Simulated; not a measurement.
# Which axis? Three views of ZnGaNO

ZnGaNO, trigonal, space group P3m1 (No. 156); a = 3.257 Å and c = 10.281 Å. Cell and atoms were relaxed with PBEsol.

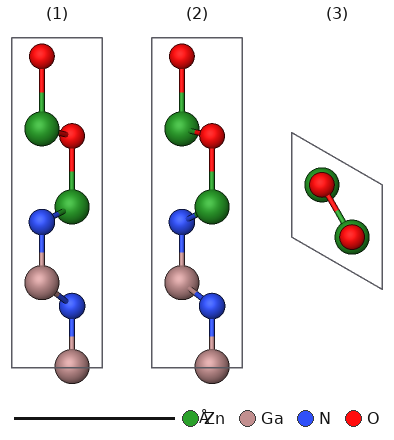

## Questions

1. Which panel looks down c?

## Answers

1. Panel (3). Down c the outline of a hexagonal cell is a rhombus with angles of 60° and 120°, 3.26 Å on a side. The other two show rectangles of 2.82 by 10.28 Å, since a and b make an angle of 120° and so one of them is seen foreshortened.

Atoms that lie behind one another merge in such a view: the 8 balls drawn show at 8 places down a, 8 places down b and 2 places down c.

This arrangement was built for the calculation; it isn't taken from a measured crystal.

The run (cell relaxation, PBEsol, ZnGaNO, 8 atoms, k-mesh 12×12×4, cutoff 420 eV) took 34 s on 4 threads of Arm Neoverse V2, shared host.
